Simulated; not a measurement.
# Sr on Pb(100): change of the work function, part 2 of 6

Wanted: Δφ(θ) for Sr/Pb(100), starting from the hollow site.

Plane-wave DFT, PBE, built-in PAW (the session's first sound run).

So far, work function, upper face (eV): step 2 (the clean slab) 3.74.

## Step 3: Adsorbate added, k-mesh 3×3×1, coverage 0.111 ML

System of this step: Sr/Pb(100). The cell holds 37 atoms: 36 Pb and 1 Sr. Cell: a = 10.501 Å, b = 10.501 Å, c = 28.134 Å, α = 90.0°, β = 90.0°, γ = 90.0°. Vacuum lies along c.

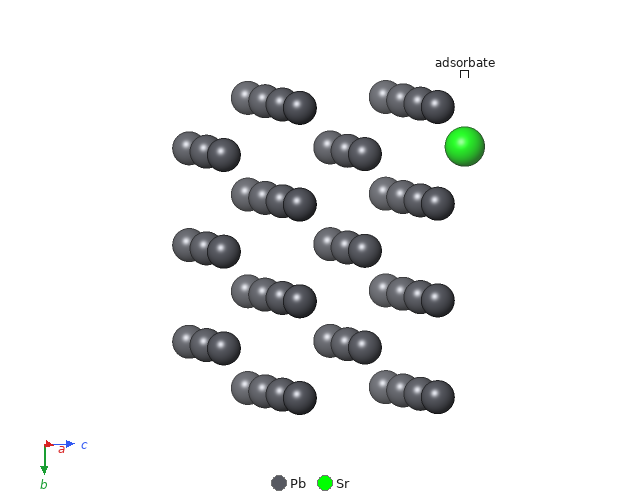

The cell of this step (lead dark grey, strontium green). Some periodic images of atoms are drawn too.

The clean slab as it ended is repeated in the plane and the adsorbate is set on one face; the cell's size fixes the coverage, and the k-mesh shrinks with it to keep the sampling density about even. Adsorbate and upper layers relax, since the dipole depends on the height.

The input, input.yaml:

```yaml
crystal:
  lattice:
    - [10.5005357007, 0.0, 0.0]
    - [0.0, 10.5005357007, 0.0]
    - [0.0, 0.0, 28.1335699067]
  atoms:
    - { symbol: Pb, position: [0.1666666667, 0.1666666667, 0.3199025232] }
    - { symbol: Pb, position: [0.0, 0.0, 0.4078757171] }
    - { symbol: Pb, position: [0.1666666667, 0.1666666667, 0.5042185264] }
    - { symbol: Pb, position: [0.0, 0.0, 0.5881310032] }
    - { symbol: Pb, position: [0.1666666667, 0.5, 0.3199025232] }
    - { symbol: Pb, position: [0.0, 0.3333333333, 0.4078757171] }
    - { symbol: Pb, position: [0.1666666667, 0.5, 0.5042185264] }
    - { symbol: Pb, position: [0.0, 0.3333333333, 0.5881310032] }
    - { symbol: Pb, position: [0.1666666667, 0.8333333333, 0.3199025232] }
    - { symbol: Pb, position: [0.0, 0.6666666667, 0.4078757171] }
    - { symbol: Pb, position: [0.1666666667, 0.8333333333, 0.5042185264] }
    - { symbol: Pb, position: [0.0, 0.6666666667, 0.5881310032] }
    - { symbol: Pb, position: [0.5, 0.1666666667, 0.3199025232] }
    - { symbol: Pb, position: [0.3333333333, 0.0, 0.4078757171] }
    - { symbol: Pb, position: [0.5, 0.1666666667, 0.5042185264] }
    - { symbol: Pb, position: [0.3333333333, 0.0, 0.5881310032] }
    - { symbol: Pb, position: [0.5, 0.5, 0.3199025232] }
    - { symbol: Pb, position: [0.3333333333, 0.3333333333, 0.4078757171] }
    - { symbol: Pb, position: [0.5, 0.5, 0.5042185264] }
    - { symbol: Pb, position: [0.3333333333, 0.3333333333, 0.5881310032] }
    - { symbol: Pb, position: [0.5, 0.8333333333, 0.3199025232] }
    - { symbol: Pb, position: [0.3333333333, 0.6666666667, 0.4078757171] }
    - { symbol: Pb, position: [0.5, 0.8333333333, 0.5042185264] }
    - { symbol: Pb, position: [0.3333333333, 0.6666666667, 0.5881310032] }
    - { symbol: Pb, position: [0.8333333333, 0.1666666667, 0.3199025232] }
    - { symbol: Pb, position: [0.6666666667, 0.0, 0.4078757171] }
    - { symbol: Pb, position: [0.8333333333, 0.1666666667, 0.5042185264] }
    - { symbol: Pb, position: [0.6666666667, 0.0, 0.5881310032] }
    - { symbol: Pb, position: [0.8333333333, 0.5, 0.3199025232] }
    - { symbol: Pb, position: [0.6666666667, 0.3333333333, 0.4078757171] }
    - { symbol: Pb, position: [0.8333333333, 0.5, 0.5042185264] }
    - { symbol: Pb, position: [0.6666666667, 0.3333333333, 0.5881310032] }
    - { symbol: Pb, position: [0.8333333333, 0.8333333333, 0.3199025232] }
    - { symbol: Pb, position: [0.6666666667, 0.6666666667, 0.4078757171] }
    - { symbol: Pb, position: [0.8333333333, 0.8333333333, 0.5042185264] }
    - { symbol: Pb, position: [0.6666666667, 0.6666666667, 0.5881310032] }
    - { symbol: Sr, position: [0.1666666667, 0.1666666667, 0.6800974768] }
kpoints:
  mp_grid: { grid: [3, 3, 1] }
hamiltonian:
  xc: pbe
scf:
  occupations: { method: fermi_dirac, width: 0.1 }
  convergence: { dr2_threshold: 1.0e-08 }
efield:
  axis: 3
  dipole_correction: true
  ramp_position: 0.97
  ramp_width: 0.06
relax:
  f_tol: 0.02
  max_steps: 60
  constraints:
    - { sites: [0, 1, 4, 5, 8, 9, 12, 13, 16, 17, 20, 21, 24, 25, 28, 29, 32, 33] }
output:
  bader: true
  write_potential: true
  write_density: true
  volumetric_format: npy
```

On the command line:

```bash
$ dft run input.yaml --threads 4 --pin off --max-ram 12288MiB --backend cpu --events-out ev --progress --plain --runs-dir out
```

Numbers of over 12 decimals in the logs are rounded to 6 here.

The log of the run:

```text
[...]
Crystal: 37 atoms, lattice volume = 3102.043 Å³
Basis set: ecut = 420 eV, 60731 PW (Γ), exchange–correlation on 144×144×384 points (8 copies of the dense FFT grid, shifted against one another)
Bands: 309, of which v1, the nominal top of the filled ones, is band 257 counted from 1 (256 counted from 0)
Symmetry: 8 space group operations
[...]
k-points: 3 of 9
[...]
SCF iter   1: F=—  HF=-432171.299132 eV  |F-HF|=—  |Δ(HF+E_count)|=         —  Δρ=1.07e-3  dr2=2.67e-1  ethr=1.77e-3  p=0.658 e·Å  D=3.84e-2 V/Å  ΔV_dip=-1.08 eV  dr2_dipole=2.77e-2  V_vac-E_F(+/−)=2.43/3.51 eV  ⟨swp⟩=23.3  Hψ=4233  notcnv=0  defer=6
[...]
SCF iter  11: F=-432171.306312 eV  HF=-432171.306312 eV  |F-HF|=0.00e0  |Δ(HF+E_count)|=   2.33e-9  Δρ=1.46e-7  dr2=1.48e-9  ethr=1.95e-12  p=0.652 e·Å  D=3.80e-2 V/Å  ΔV_dip=-1.07 eV  dr2_dipole=2.39e-10  V_vac-E_F(+/−)=2.62/3.69 eV  ⟨swp⟩=10.0  Hψ=6657  notcnv=0
SCF 1 converged in 11 iterations: F = -432171.306312 eV  dr2 = 1.48e-9
[...]
relax step   1: F+E_penalty+E_count = -432171.30631231 eV  Δ(F+E_penalty+E_count) = +0.000e0 eV  max|allowed force component| = 5.286e-1 eV/Å  Δτ_max = 0.0000 Å  (11 SCF iters, accepted)
[...]
SCF iter   9: F=-432171.393806 eV  HF=-432171.393806 eV  |F-HF|=4.37e-9  |Δ(HF+E_count)|=   2.34e-8  Δρ=1.68e-7  dr2=1.44e-9  ethr=1.95e-12  p=0.676 e·Å  D=3.95e-2 V/Å  ΔV_dip=-1.11 eV  dr2_dipole=1.06e-10  V_vac-E_F(+/−)=2.57/3.68 eV  ⟨swp⟩=11.3  Hψ=7486  notcnv=0
SCF 2 converged in 9 iterations: F = -432171.393806 eV  dr2 = 1.44e-9
[...]
relax step   2: F+E_penalty+E_count = -432171.39380636 eV  Δ(F+E_penalty+E_count) = -8.749e-2 eV  max|allowed force component| = 3.767e-1 eV/Å  Δτ_max = 0.1530 Å  (9 SCF iters, accepted)
SCF iter   1: F=—  HF=-432171.456465 eV  |F-HF|=—  |Δ(HF+E_count)|=         —  Δρ=9.22e-4  dr2=7.12e-2  ethr=7.68e-5  p=0.676 e·Å  D=3.95e-2 V/Å  ΔV_dip=-1.11 eV  dr2_dipole=3.44e-3  V_vac-E_F(+/−)=2.58/3.69 eV  ⟨swp⟩=14.0  Hψ=3623  notcnv=0  defer=3
[...]
SCF iter   9: F=-432171.447173 eV  HF=-432171.447173 eV  |F-HF|=1.16e-10  |Δ(HF+E_count)|=   7.80e-9  Δρ=1.48e-7  dr2=3.43e-9  ethr=1.95e-12  p=0.689 e·Å  D=4.02e-2 V/Å  ΔV_dip=-1.13 eV  dr2_dipole=1.42e-9  V_vac-E_F(+/−)=2.55/3.68 eV  ⟨swp⟩=10.0  Hψ=7354  notcnv=0
SCF 3 converged in 9 iterations: F = -432171.447173 eV  dr2 = 3.43e-9
relax step   3: F+E_penalty+E_count = -432171.44717255 eV  Δ(F+E_penalty+E_count) = -5.337e-2 eV  max|allowed force component| = 6.496e-2 eV/Å  Δτ_max = 0.1974 Å  (9 SCF iters, accepted)
[...]
relax step   4: F+E_penalty+E_count = -432171.46351323 eV  Δ(F+E_penalty+E_count) = -1.634e-2 eV  max|allowed force component| = 2.543e-2 eV/Å  Δτ_max = 0.1229 Å  (9 SCF iters, accepted)
SCF iter   1: F=—  HF=-432171.464854 eV  |F-HF|=—  |Δ(HF+E_count)|=         —  Δρ=1.80e-4  dr2=2.18e-3  ethr=6.46e-6  p=0.675 e·Å  D=3.94e-2 V/Å  ΔV_dip=-1.11 eV  dr2_dipole=2.13e-5  V_vac-E_F(+/−)=2.57/3.68 eV  ⟨swp⟩=9.0  Hψ=2463  notcnv=0  defer=6
[...]
SCF iter   7: F=-432171.464492 eV  HF=-432171.464492 eV  |F-HF|=3.38e-9  |Δ(HF+E_count)|=   1.43e-8  Δρ=3.12e-7  dr2=8.53e-9  ethr=1.95e-12  p=0.669 e·Å  D=3.90e-2 V/Å  ΔV_dip=-1.10 eV  dr2_dipole=1.67e-9  V_vac-E_F(+/−)=2.58/3.68 eV  ⟨swp⟩=12.0  Hψ=7576  notcnv=0
SCF 5 converged in 7 iterations: F = -432171.464492 eV  dr2 = 8.53e-9
relax step   5: F+E_penalty+E_count = -432171.46449184 eV  Δ(F+E_penalty+E_count) = -9.786e-4 eV  max|allowed force component| = 1.778e-2 eV/Å  Δτ_max = 0.0250 Å  (7 SCF iters, accepted)
NSCF: frozen V_eff on 3 k-points
[...]
WARN: The output density's exchange-correlation potential varies sharply where the density is thin. Do not read a vacuum level from v_tot or v_xc, or from such a field of the output density. On a cell that repeats whose density bears no net charge and no dipole along the vacuum's axis use v_es (v_loc + v_h of the components); under efield.dipole_correction with no amplitude use v_es + v_field, which holds any externa [...]
SCF converged after 7 iterations
Free energy (F): -432171.464492 eV
[...]
Internal energy: -432170.759089 eV  (E = F + TS)
E sigma→0 (E₀):  -432171.111790 eV
Entropy (-TS):   -0.705403 eV (-19.065 meV/atom)
Fermi energy:    2.025222 eV
Dipole field:    D = 0.039017 V/Å  (p = 0.668875 e·Å, saw-weighted, corrected)
Work function:   Φ+ = 2.5788 eV   Φ− = 3.6765 eV
[...]
--- Forces (eV/Å), atoms counted from 1 ---
  atom   1  Pb    -0.00000000     0.00000000     0.19453351
  atom   2  Pb     0.01150599     0.01150599    -0.18857237
  atom   3  Pb    -0.00000000     0.00000000     0.01778213
  atom   4  Pb     0.00561189     0.00561189    -0.01024134
  atom   5  Pb     0.00000000     0.01325857     0.20501453
  atom   6  Pb     0.01150599    -0.01150599    -0.18857237
  atom   7  Pb     0.00000000    -0.00447872     0.01330385
  atom   8  Pb     0.00561189    -0.00561189    -0.01024134
  atom   9  Pb     0.00000000    -0.01325857     0.20501453
  atom  10  Pb    -0.02464488     0.00000000    -0.22144881
  atom  11  Pb     0.00000000     0.00447872     0.01330385
  atom  12  Pb     0.00215691     0.00000000    -0.01089362
  atom  13  Pb     0.01325857     0.00000000     0.20501453
  atom  14  Pb    -0.01150599     0.01150599    -0.18857237
  atom  15  Pb    -0.00447872     0.00000000     0.01330385
  atom  16  Pb    -0.00561189     0.00561189    -0.01024134
  atom  17  Pb    -0.00161475    -0.00161475     0.21552856
  atom  18  Pb    -0.01150599    -0.01150599    -0.18857237
  atom  19  Pb    -0.00413038    -0.00413038     0.00787166
  atom  20  Pb    -0.00561189    -0.00561189    -0.01024134
  atom  21  Pb    -0.00161475     0.00161475     0.21552856
  atom  22  Pb     0.02464488     0.00000000    -0.22144881
  atom  23  Pb    -0.00413038     0.00413038     0.00787166
  atom  24  Pb    -0.00215691     0.00000000    -0.01089362
  atom  25  Pb    -0.01325857     0.00000000     0.20501453
  atom  26  Pb     0.00000000    -0.02464488    -0.22144881
  atom  27  Pb     0.00447872     0.00000000     0.01330385
  atom  28  Pb     0.00000000     0.00215691    -0.01089362
  atom  29  Pb     0.00161475    -0.00161475     0.21552856
  atom  30  Pb     0.00000000     0.02464488    -0.22144881
  atom  31  Pb     0.00413038    -0.00413038     0.00787166
  atom  32  Pb     0.00000000    -0.00215691    -0.01089362
  atom  33  Pb     0.00161475     0.00161475     0.21552856
  atom  34  Pb    -0.00000000     0.00000000    -0.23823732
  atom  35  Pb     0.00413038     0.00413038     0.00787166
  atom  36  Pb     0.00000000     0.00000000    -0.01026678
  atom  37  Sr     0.00000000     0.00000000    -0.00599971
  max |Σ_I F_I| component: 6.17e-5 eV/Å
--- Band table (eV) ---
  k-point 0: bands = [... 253 lower, 1.0973, 1.4197, 1.5361, 1.5607, 1.5607, 1.5634, 1.5634, 1.5687, ... 48 higher]
  k-point 1: bands = [... 253 lower, 1.5722, 1.6041, 2.0011, 2.0379, 2.0562, 2.0605, 2.1070, 2.2431, ... 48 higher]
  k-point 2: bands = [... 253 lower, 1.7758, 1.9861, 2.0877, 2.1473, 2.2555, 2.3760, 2.4613, 2.5043, ... 48 higher]
--- Relaxed structure (5 steps of the walk, 5 accepted, 0 SCFs on fresh bases) ---
  F+E_penalty+E_count = -432171.46449184 eV   max|allowed force component| = 1.778e-2 eV/Å
  atoms:
    - { symbol: Pb, position: [0.166667, 0.166667, 0.319903] }
    - { symbol: Pb, position: [1.6666659794015235e-11, 1.6666659794015235e-11, 0.407876] }
    - { symbol: Pb, position: [0.166667, 0.166667, 0.511062] }
    - { symbol: Pb, position: [-0.010298, -0.010298, 0.588100] }
    - { symbol: Pb, position: [0.166667, 0.500000, 0.319903] }
    - { symbol: Pb, position: [1.6666659794015235e-11, 0.333333, 0.407876] }
    - { symbol: Pb, position: [0.166667, 0.501122, 0.505113] }
    - { symbol: Pb, position: [-0.010298, 0.343631, 0.588100] }
    - { symbol: Pb, position: [0.166667, 0.833333, 0.319903] }
    - { symbol: Pb, position: [1.6666659794015235e-11, 0.666667, 0.407876] }
    - { symbol: Pb, position: [0.166667, 0.832211, 0.505113] }
    - { symbol: Pb, position: [-6.819228344227543e-5, 0.666667, 0.589802] }
    - { symbol: Pb, position: [0.500000, 0.166667, 0.319903] }
    - { symbol: Pb, position: [0.333333, 1.6666659794015235e-11, 0.407876] }
    - { symbol: Pb, position: [0.501122, 0.166667, 0.505113] }
    - { symbol: Pb, position: [0.343631, -0.010298, 0.588100] }
    - { symbol: Pb, position: [0.500000, 0.500000, 0.319903] }
    - { symbol: Pb, position: [0.333333, 0.333333, 0.407876] }
    - { symbol: Pb, position: [0.501928, 0.501928, 0.504408] }
    - { symbol: Pb, position: [0.343631, 0.343631, 0.588100] }
    - { symbol: Pb, position: [0.500000, 0.833333, 0.319903] }
    - { symbol: Pb, position: [0.333333, 0.666667, 0.407876] }
    - { symbol: Pb, position: [0.501928, 0.831406, 0.504408] }
    - { symbol: Pb, position: [0.333402, 0.666667, 0.589802] }
    - { symbol: Pb, position: [0.833333, 0.166667, 0.319903] }
    - { symbol: Pb, position: [0.666667, 1.6666659794015235e-11, 0.407876] }
    - { symbol: Pb, position: [0.832211, 0.166667, 0.505113] }
    - { symbol: Pb, position: [0.666667, -6.819228344227543e-5, 0.589802] }
    - { symbol: Pb, position: [0.833333, 0.500000, 0.319903] }
    - { symbol: Pb, position: [0.666667, 0.333333, 0.407876] }
    - { symbol: Pb, position: [0.831406, 0.501928, 0.504408] }
    - { symbol: Pb, position: [0.666667, 0.333402, 0.589802] }
    - { symbol: Pb, position: [0.833333, 0.833333, 0.319903] }
    - { symbol: Pb, position: [0.666667, 0.666667, 0.407876] }
    - { symbol: Pb, position: [0.831406, 0.831406, 0.504408] }
    - { symbol: Pb, position: [0.666667, 0.666667, 0.589435] }
    - { symbol: Sr, position: [0.166667, 0.166667, 0.663165] }
--- Bader charges: 37 sites ---
  site symbol  charge [e]  shift [e]
     0     Pb     -0.0057     0.0000
     1     Pb      0.0052     0.0000
     2     Pb      0.0164     0.0000
     3     Pb     -0.3040     0.0000
     4     Pb     -0.0037     0.0000
     5     Pb      0.0052     0.0000
     6     Pb      0.0332     0.0000
     7     Pb     -0.3040     0.0000
     8     Pb     -0.0037     0.0000
     9     Pb     -0.0011     0.0000
    10     Pb      0.0332     0.0000
    11     Pb     -0.0261     0.0000
    12     Pb     -0.0037     0.0000
    13     Pb      0.0052     0.0000
    14     Pb      0.0332     0.0000
    15     Pb     -0.3040     0.0000
    16     Pb     -0.0019     0.0000
    17     Pb      0.0052     0.0000
    18     Pb      0.0282     0.0000
    19     Pb     -0.3040     0.0000
    20     Pb     -0.0019     0.0000
    21     Pb     -0.0011     0.0000
    22     Pb      0.0282     0.0000
    23     Pb     -0.0261     0.0000
    24     Pb     -0.0037     0.0000
    25     Pb     -0.0011     0.0000
    26     Pb      0.0332     0.0000
    27     Pb     -0.0261     0.0000
    28     Pb     -0.0019     0.0000
    29     Pb     -0.0011     0.0000
    30     Pb      0.0282     0.0000
    31     Pb     -0.0261     0.0000
    32     Pb     -0.0019     0.0000
    33     Pb     -0.0249     0.0000
    34     Pb      0.0282     0.0000
    35     Pb     -0.0244     0.0000
    36     Sr      1.1203     0.0000
  estimated error of the sums over rays = 4.3e-4 e
```

Wall time 15 min (4 threads of Arm Neoverse V1, shared host); peak memory 8.7 GiB; 58 min of CPU time.

Step by step:

```tsv
step	energy less that of the first step (eV)	largest force component (eV/Å)
1	0.0000	0.5286
2	-0.0875	0.3767
3	-0.1409	0.0650
4	-0.1572	0.0254
5	-0.1582	0.0178
```

The run keeps the 8 symmetry operations that it works with, so distortions that break them were not tested.

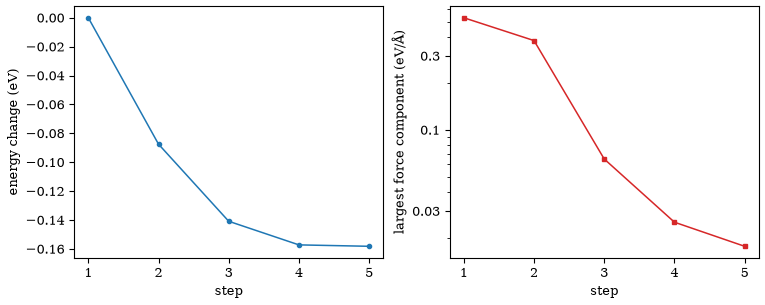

Energy and largest force along the relaxation.

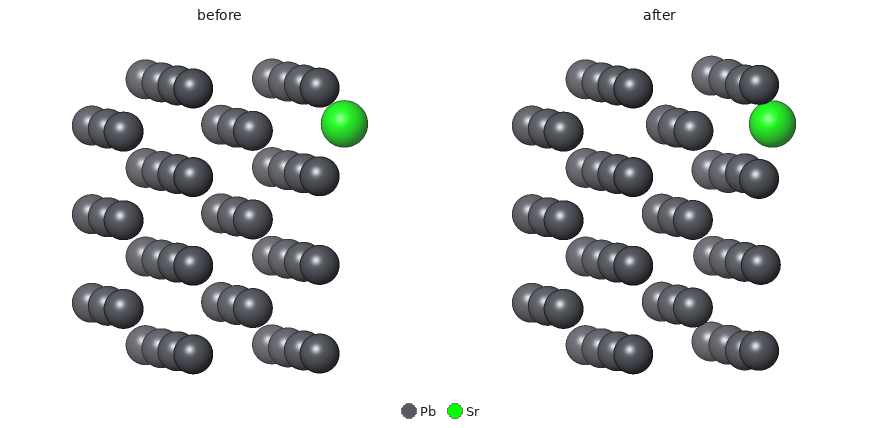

The structure before and after the relaxation, drawn at the same scale.

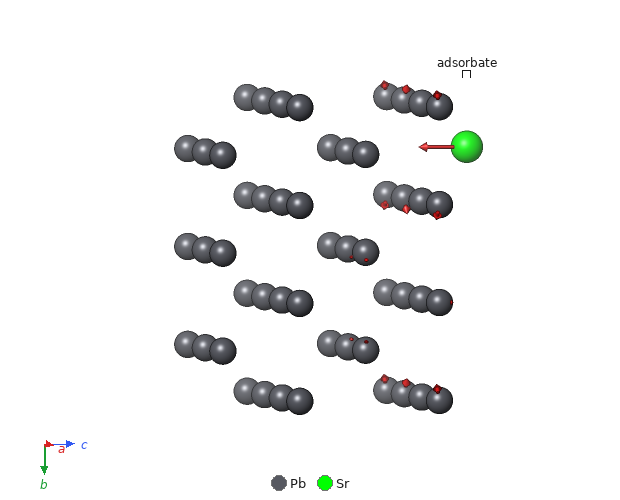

Displacements in the relaxation, exaggerated; the longest in the cell stands for 0.48 Å. Some periodic images of atoms are drawn too.

The atoms that moved most (Å):

```tsv
atom	dx	dy	dz	length
Sr37	0.000	0.000	-0.476	0.476
Pb3	0.000	0.000	0.193	0.193
Pb4	-0.108	-0.108	-0.001	0.153
Pb8	-0.108	0.108	-0.001	0.153
Pb16	0.108	-0.108	-0.001	0.153
Pb20	0.108	0.108	-0.001	0.153
Pb28	0.000	-0.001	0.047	0.047
Pb12	-0.001	0.000	0.047	0.047
```

The relaxed structure:

```xyz
37
Lattice="10.5005 0.0000 0.0000 0.0000 10.5005 0.0000 0.0000 0.0000 28.1336" Properties=species:S:1:pos:R:3
Pb    1.7501    1.7501    9.0000
Pb    0.0000    0.0000   11.4750
Pb    1.7501    1.7501   14.3780
Pb   -0.1081   -0.1081   16.5453
Pb    1.7501    5.2503    9.0000
Pb    0.0000    3.5002   11.4750
Pb    1.7501    5.2621   14.2106
Pb   -0.1081    3.6083   16.5453
Pb    1.7501    8.7504    9.0000
Pb    0.0000    7.0004   11.4750
Pb    1.7501    8.7387   14.2106
Pb   -0.0007    7.0004   16.5932
Pb    5.2503    1.7501    9.0000
Pb    3.5002    0.0000   11.4750
Pb    5.2621    1.7501   14.2106
Pb    3.6083   -0.1081   16.5453
Pb    5.2503    5.2503    9.0000
Pb    3.5002    3.5002   11.4750
Pb    5.2705    5.2705   14.1908
Pb    3.6083    3.6083   16.5453
Pb    5.2503    8.7504    9.0000
Pb    3.5002    7.0004   11.4750
Pb    5.2705    8.7302   14.1908
Pb    3.5009    7.0004   16.5932
Pb    8.7504    1.7501    9.0000
Pb    7.0004    0.0000   11.4750
Pb    8.7387    1.7501   14.2106
Pb    7.0004   -0.0007   16.5932
Pb    8.7504    5.2503    9.0000
Pb    7.0004    3.5002   11.4750
Pb    8.7302    5.2705   14.1908
Pb    7.0004    3.5009   16.5932
Pb    8.7504    8.7504    9.0000
Pb    7.0004    7.0004   11.4750
Pb    8.7302    8.7302   14.1908
Pb    7.0004    7.0004   16.5829
Sr    1.7501    1.7501   18.6572
```

Numbers from this step:

```
energy at zero smearing        : -432171.1118 eV
work function, upper face      : 2.579 eV
work function, lower face      : 3.677 eV
dipole along the normal        : 0.6689 e·Å
step between the vacuum levels : -1.098 eV
```

Running mean over 2.475 Å of the planar mean; the ramp of the sawtooth is left out. Electron's electrostatic potential energy less the Fermi level against z:

```tsv
z (Å)	electron's electrostatic potential energy less the Fermi level (eV)
4	3.68
5	3.67
6	3.57
7	2.51
8	-2.34
9	-5.36
10	-5.57
11	-5.56
12	-5.01
13	-4.25
14	-5.45
15	-6.20
16	-6.06
17	-5.10
18	-1.38
19	1.45
20	2.12
21	2.52
22	2.57
23	2.58
24	2.58
25	2.58
```

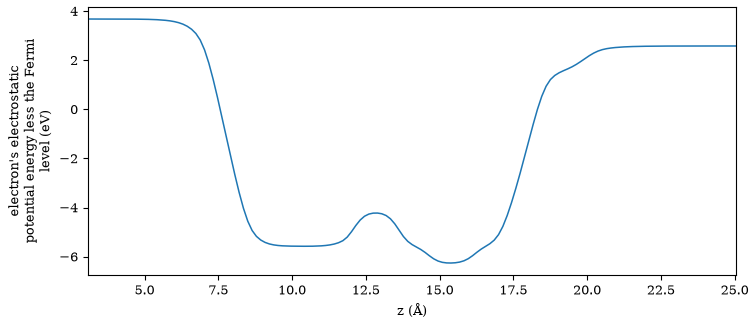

Electron's electrostatic potential energy less the Fermi level, plotted against z.

The relaxation took 5 steps and lowered the energy by 0.16 eV; the largest force on the free atoms ends at 0.018 eV/Å.

The covered face has 2.58 eV, -1.16 eV against the clean one; the bare back face has moved by -0.05 eV, a measure of how thin the slab is.

[end of part 2 of 6]

[Logs are printed without paths, hosts, clocks, repeated set-up lines and the standing remarks that a program may print on its own settings, such as how far it seeks lower states.]

[Hosts, paths, dates, database ids (printed as entryN), source tags and the programs' standing remarks are cut or masked in the printed files.]

[Maps of the electrostatic potential energy from the program leave out the sawtooth potential of an applied field or a dipole correction, so their vacuum need not be flat; planar profiles and work functions include it.]
